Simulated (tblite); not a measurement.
**Geometry relaxation, with input and output: Si₂NH₇S (part 1 of 2)**

- system: Si₂NH₇S, SMILES [SiH3]N([SiH3])S
- method: GFN2-xTB geometry optimisation, gas phase (tblite 0.8.0)

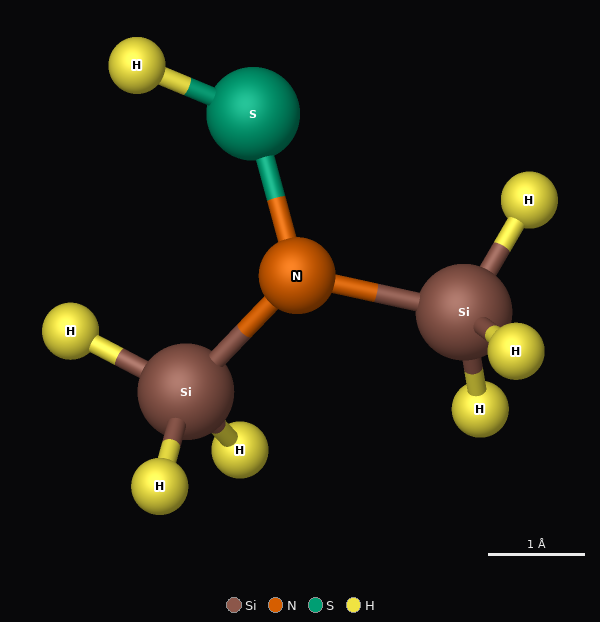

Figure 1. The starting structure (ball-and-stick view, seen at a tilt). Bond lengths as drawn: H–S 1.36 Å, H–Si 1.41 to 1.44 Å, N–S 1.77 Å and N–Si 1.81 to 1.82 Å.

## The input
```
{"job": {"kind": "relax", "xc": "GFN2-xTB", "basis": "xTB"}, "charge": 0, "multiplicity": 1}
Si     0.335448    -1.564573     0.660363
N      1.302720    -0.146619     1.228004
Si     0.585918     0.809448     2.599021
S      2.122413     0.799867    -0.028211
H      0.317713    -1.576230    -0.768470
H     -0.989976    -1.487600     1.146735
H      0.950042    -2.765073     1.109358
H      1.036235     2.146140     2.537730
H     -0.820993     0.765234     2.509281
H      1.009914     0.240219     3.849779
H      3.056771     1.761633     0.218908
```

The first line tells a small driver script what to run in tblite; the rest is the geometry in Å.

Machine: 1 CPU thread, shared host.

Run as:
```bash
OMP_NUM_THREADS=1 python <driver script> task.json out
```

## Output
```
step      E/eV     max force
  0    -358.90594    2.042
  1    -359.13528    1.359
  2    -359.26775    1.307
  3    -359.34262    1.260
  4    -359.47050    1.100
  5    -359.53646    0.811
  6    -359.61229    0.841
  7    -359.64468    0.734
  8    -359.67947    0.533
  9    -359.69793    0.388
 10    -359.71113    0.310
 11    -359.72738    0.385
 12    -359.74136    0.492
 13    -359.75394    0.413
 14    -359.76317    0.259
 15    -359.77117    0.252
 16    -359.78072    0.289
 17    -359.79379    0.341
 18    -359.80727    0.325
 19    -359.81804    0.253
 20    -359.82483    0.171
 21    -359.82863    0.183
 22    -359.83343    0.224
 23    -359.84038    0.269
 24    -359.84924    0.292
 25    -359.85781    0.225
 26    -359.86325    0.218
 27    -359.86524    0.247
 28    -359.86850    0.147
 29    -359.87154    0.167
 30    -359.87854    0.262
 31    -359.88618    0.341
 32    -359.89536    0.288
 33    -359.90059    0.166
 34    -359.90292    0.155
 35    -359.90523    0.188
 36    -359.90878    0.278
 37    -359.91339    0.267
 38    -359.91689    0.240
 39    -359.92098    0.097
 40    -359.92254    0.115
 41    -359.92457    0.176
 42    -359.92755    0.141
 43    -359.93000    0.233
 44    -359.93139    0.122
 45    -359.93303    0.080
 46    -359.93408    0.072
 47    -359.93474    0.087
 48    -359.93529    0.065
 49    -359.93573    0.057
 50    -359.93619    0.066
 51    -359.93674    0.074
 52    -359.93740    0.082
 53    -359.93788    0.055
 54    -359.93809    0.031
 55    -359.93821    0.036
 56    -359.93841    0.050
 57    -359.93882    0.072
 58    -359.93961    0.104
 59    -359.94072    0.105
 60    -359.94170    0.076
 61    -359.94231    0.077
 62    -359.94269    0.076
 63    -359.94338    0.077
 64    -359.94515    0.106
 65    -359.94942    0.208
 66    -359.95416    0.274
 67    -359.95997    0.265
 68    -359.96392    0.212
 69    -359.96786    0.201
 70    -359.96992    0.104
 71    -359.97161    0.099
 72    -359.97404    0.149
 73    -359.97745    0.145
 74    -359.98006    0.105
 75    -359.98130    0.081
 76    -359.98217    0.070
 77    -359.98287    0.075
 78    -359.98340    0.078
 79    -359.98376    0.045
 80    -359.98416    0.047
 81    -359.98460    0.065
 82    -359.98521    0.086
 83    -359.98584    0.078
 84    -359.98641    0.052
 85    -359.98681    0.065
 86    -359.98673    0.094
 87    -359.98727    0.045
 88    -359.98748    0.045
 89    -359.98849    0.090
 90    -359.98910    0.074
 91    -359.98965    0.071
 92    -359.98804    0.190
 93    -359.99093    0.055
 94    -359.99145    0.056
 95    -359.98941    0.188
 96    -359.99254    0.059
 97    -359.99304    0.063
 98    -359.99376    0.117
 99    -359.99466    0.071
100    -359.99527    0.062
101    -359.99717    0.087
102    -359.99795    0.086
103    -359.99883    0.070
104    -359.99985    0.062
105    -359.99998    0.078
106    -360.00078    0.067
107    -360.00106    0.046
108    -360.00144    0.043
109    -360.00159    0.048
110    -360.00196    0.054
111    -360.00237    0.062
112    -360.00296    0.079
113    -360.00367    0.083
114    -360.00433    0.069
115    -360.00496    0.078
116    -360.00548    0.062
117    -360.00593    0.069
118    -360.00665    0.063
119    -360.00755    0.061
120    -360.00824    0.066
121    -360.00887    0.063
122    -360.00948    0.060
123    -360.01024    0.071
124    -360.01124    0.084
125    -360.01184    0.083
126    -360.01236    0.080
127    -360.01316    0.046
128    -360.01343    0.042
129    -360.01385    0.049
130    -360.01408    0.038
131    -360.01438    0.043
132    -360.01454    0.040
133    -360.01468    0.031
134    -360.01477    0.020
135    -360.01484    0.013
136    -360.01487    0.015
137    -360.01489    0.012
138    -360.01491    0.010
139    -360.01493    0.009
140    -360.01494    0.010
141    -360.01495    0.015
142    -360.01497    0.014
143    -360.01498    0.008
144    -360.01500    0.009
145    -360.01501    0.010
146    -360.01502    0.011
147    -360.01503    0.007
```

## Trajectory as extended XYZ (Å, eV, eV/Å), 26 frames, from step=0 to step=147
```
11
Properties=species:S:1:pos:R:3:forces:R:3 step=0 energy=-358.90594
Si    0.3354   -1.5646    0.6604    1.3360   1.2670  -0.1520
N     1.3027   -0.1466    1.2280   -0.6430   0.7160   1.2730
Si    0.5859    0.8094    2.5990    1.0360  -1.2680  -0.9850
S     2.1224    0.7999   -0.0282   -0.7560  -0.6410  -1.7860
H     0.3177   -1.5762   -0.7685    0.0470   0.1340  -0.6810
H    -0.9900   -1.4876    1.1467   -0.9730   0.1840   0.4530
H     0.9500   -2.7651    1.1094    0.5620  -0.6310   0.4630
H     1.0362    2.1461    2.5377    0.4580   1.0330  -0.2160
H    -0.8210    0.7652    2.5093   -1.1820   0.0000  -0.1030
H     1.0099    0.2402    3.8498    0.2700  -0.3740   0.3400
H     3.0568    1.7616    0.2189   -0.1540  -0.4190   1.3930
11
Properties=species:S:1:pos:R:3:forces:R:3 step=6 energy=-359.61229
Si    0.4127   -1.5041    0.6591   -0.0360   0.0270  -0.0600
N     1.2871   -0.0470    1.1890   -0.7410  -0.2910   0.2690
Si    0.6001    0.8271    2.5911    0.2150  -0.2520  -0.4690
S     2.0280    0.7375   -0.1972   -0.1530   0.1080   0.3350
H     0.3533   -1.5210   -0.8122    0.1040   0.0420   0.2350
H    -0.9729   -1.4456    1.1654    0.2190   0.0290  -0.0460
H     1.0349   -2.7378    1.1670    0.1200   0.3090   0.0030
H     1.0929    2.2000    2.4878    0.0340  -0.0420  -0.0110
H    -0.8730    0.7761    2.5028    0.2490   0.1030   0.0750
H     1.0608    0.1691    3.8390   -0.0240   0.0780  -0.4370
H     2.8822    1.5283    0.4706    0.0140  -0.1110   0.1060
11
Properties=species:S:1:pos:R:3:forces:R:3 step=12 energy=-359.74136
Si    0.3923   -1.5347    0.6434   -0.1720  -0.1210  -0.0250
N     1.1681   -0.0640    1.1643    0.0230   0.0030   0.0120
Si    0.6111    0.8368    2.5409   -0.1890   0.1320   0.0920
S     1.9486    0.7539   -0.1425    0.2930   0.3940  -0.0350
H     0.3959   -1.5002   -0.8155   -0.0030  -0.1080   0.0140
H    -0.9685   -1.4385    1.1751   -0.0070  -0.1620  -0.0510
H     1.1239   -2.6712    1.1998    0.0480   0.0340  -0.0080
H     1.1280    2.1947    2.4574    0.0830   0.0490  -0.0760
H    -0.8445    0.8202    2.5239   -0.1640   0.1220   0.0430
H     1.0917    0.1505    3.7269    0.1640  -0.1400   0.1180
H     2.8597    1.4350    0.5887   -0.0760  -0.2030  -0.0850
11
Properties=species:S:1:pos:R:3:forces:R:3 step=18 energy=-359.80727
Si    0.3709   -1.5490    0.6332    0.0720   0.1320   0.0340
N     1.0670   -0.0267    1.1202    0.0110   0.2830  -0.1600
Si    0.5736    0.8575    2.5398   -0.0150   0.1120   0.0450
S     1.9169    0.8770   -0.1102   -0.1950  -0.1630   0.1530
H     0.4181   -1.5602   -0.8146   -0.0330  -0.0670  -0.1960
H    -0.9923   -1.5425    1.1566   -0.0300  -0.1020  -0.0080
H     1.2017   -2.5971    1.2127    0.0390  -0.1100   0.0640
H     1.1839    2.1906    2.4004   -0.1310  -0.1750   0.0930
H    -0.8987    0.9330    2.5763    0.2530   0.0120   0.0820
H     1.1732    0.1002    3.6513   -0.1470   0.1100  -0.0640
H     2.8920    1.2997    0.6967    0.1760  -0.0310  -0.0410
11
Properties=species:S:1:pos:R:3:forces:R:3 step=24 energy=-359.84924
Si    0.3883   -1.5375    0.6119    0.0560  -0.0100   0.0060
N     0.9620    0.0522    1.0733   -0.0860  -0.1410  -0.1020
Si    0.5581    0.8884    2.5505    0.1250  -0.1480  -0.1370
S     1.8934    0.9409   -0.0843    0.0070  -0.0540   0.0700
H     0.4163   -1.6184   -0.8509    0.0510   0.0460   0.1500
H    -0.9796   -1.6406    1.1313    0.0810   0.0250  -0.0170
H     1.2451   -2.5663    1.2358   -0.0510   0.1820  -0.0980
H     1.1855    2.1877    2.4158    0.0750   0.2260   0.0700
H    -0.8801    0.9999    2.6512   -0.2830  -0.0030   0.0720
H     1.1613    0.0999    3.6200   -0.0020  -0.0280   0.1140
H     2.9559    1.1763    0.7078    0.0280  -0.0940  -0.1290
11
Properties=species:S:1:pos:R:3:forces:R:3 step=30 energy=-359.87854
Si    0.3964   -1.5322    0.5967   -0.0180   0.0230   0.0280
N     0.8645    0.0971    1.0261   -0.0770  -0.0470   0.1720
Si    0.5417    0.9083    2.5397    0.0240  -0.0140   0.1110
S     1.8695    0.9615   -0.0652    0.2540   0.0400  -0.0480
H     0.4480   -1.6316   -0.8585    0.0400   0.0490   0.0450
H    -0.9597   -1.6931    1.1199    0.0180   0.0250   0.0010
H     1.3029   -2.4948    1.2380    0.0250   0.0700  -0.0480
H     1.1953    2.2141    2.4502   -0.0470  -0.0530   0.0100
H    -0.8987    1.0375    2.7203   -0.0570  -0.0330  -0.0250
H     1.1499    0.0966    3.6049   -0.0300   0.0480  -0.0660
H     2.9962    1.0190    0.6903   -0.1340  -0.1070  -0.1810
11
Properties=species:S:1:pos:R:3:forces:R:3 step=36 energy=-359.90878
Si    0.4080   -1.4867    0.5978    0.0430   0.0070   0.0530
N     0.7799    0.1679    1.0169    0.1390   0.0580  -0.0620
Si    0.5019    0.9352    2.5646   -0.0880   0.0430  -0.0580
S     1.8704    0.9443   -0.0828   -0.0610  -0.0380   0.2680
H     0.5107   -1.5964   -0.8480   -0.0420   0.0540  -0.0880
H    -0.9312   -1.7246    1.1170   -0.0500  -0.0040   0.0360
H     1.3953   -2.3777    1.2165    0.0230   0.0010   0.0390
H     1.1726    2.2313    2.5100   -0.0560  -0.0130  -0.0520
H    -0.9449    1.0385    2.7781    0.1070  -0.0230  -0.0760
H     1.1204    0.1056    3.6004    0.0310  -0.0480   0.0320
H     3.0230    0.7451    0.5919   -0.0450  -0.0370  -0.0920
11
Properties=species:S:1:pos:R:3:forces:R:3 step=42 energy=-359.92755
Si    0.4317   -1.4573    0.6042   -0.0940   0.0480  -0.0580
N     0.7591    0.2015    1.0333    0.0530  -0.0200   0.0740
Si    0.4765    0.9497    2.5882    0.0370  -0.0670  -0.0320
S     1.8736    0.9769   -0.0129    0.0190   0.1010  -0.0970
H     0.5161   -1.5217   -0.8513   -0.0240   0.0010   0.0370
H    -0.9016   -1.7407    1.1279    0.0500  -0.0080   0.0170
H     1.4679   -2.2878    1.2237    0.0190  -0.0720   0.0000
H     1.1125    2.2589    2.5156   -0.0180   0.0010   0.0140
H    -0.9689    1.0170    2.7650   -0.0430  -0.0130   0.0010
H     1.1027    0.0962    3.6078   -0.0120   0.0720  -0.0050
H     3.0367    0.4898    0.4610    0.0130  -0.0430   0.0480
11
Properties=species:S:1:pos:R:3:forces:R:3 step=48 energy=-359.93529
Si    0.4260   -1.4549    0.6032    0.0500  -0.0390   0.0120
N     0.8382    0.1774    1.0603   -0.0470  -0.0020   0.0070
Si    0.4806    0.9368    2.5906   -0.0030   0.0220   0.0320
S     1.8859    0.9993   -0.0235    0.0060   0.0030   0.0130
H     0.4834   -1.5028   -0.8529   -0.0120   0.0050   0.0170
H    -0.9007   -1.7248    1.1469    0.0030   0.0300   0.0100
H     1.4332   -2.3360    1.2109   -0.0110  -0.0210  -0.0540
H     1.0786    2.2636    2.5260    0.0010   0.0090  -0.0080
H    -0.9722    0.9768    2.7341   -0.0150  -0.0130  -0.0200
H     1.0861    0.1253    3.6525    0.0130   0.0160  -0.0150
H     3.0671    0.5217    0.4145    0.0150  -0.0080   0.0060
11
Properties=species:S:1:pos:R:3:forces:R:3 step=54 energy=-359.93809
Si    0.4347   -1.4572    0.6099   -0.0180   0.0080  -0.0050
N     0.8525    0.1712    1.0749    0.0150  -0.0060  -0.0100
Si    0.4749    0.9402    2.5963   -0.0010   0.0040  -0.0130
S     1.8904    1.0027   -0.0118    0.0220  -0.0150   0.0150
H     0.4677   -1.4836   -0.8460   -0.0040  -0.0050  -0.0240
H    -0.8932   -1.6976    1.1638    0.0040  -0.0140   0.0220
H     1.4324   -2.3717    1.1795    0.0040   0.0100  -0.0210
H     1.0616    2.2723    2.5257   -0.0220   0.0050  -0.0050
H    -0.9820    0.9499    2.7087    0.0080   0.0090   0.0170
H     1.0895    0.1450    3.6640    0.0010   0.0070   0.0080
H     3.0778    0.5114    0.3975   -0.0090  -0.0020   0.0140
11
Properties=species:S:1:pos:R:3:forces:R:3 step=60 energy=-359.94170
Si    0.4337   -1.4446    0.5941    0.0460  -0.0380  -0.0110
N     0.8368    0.1840    1.0711   -0.0200  -0.0100   0.0410
Si    0.4617    0.9547    2.5946    0.0050  -0.0180   0.0310
S     1.9310    0.9954    0.0264    0.0290  -0.0290  -0.0270
H     0.4459   -1.4708   -0.8651   -0.0580   0.0410   0.0280
H    -0.8591   -1.7110    1.2138   -0.0030  -0.0080  -0.0200
H     1.4657   -2.3629    1.1017   -0.0110   0.0510   0.0010
H     1.0082    2.3033    2.5164    0.0080  -0.0080  -0.0200
H    -0.9928    0.9498    2.7273   -0.0080  -0.0250  -0.0070
H     1.0968    0.1805    3.6696   -0.0060   0.0330  -0.0370
H     3.0784    0.4040    0.4125    0.0180   0.0110   0.0230
```
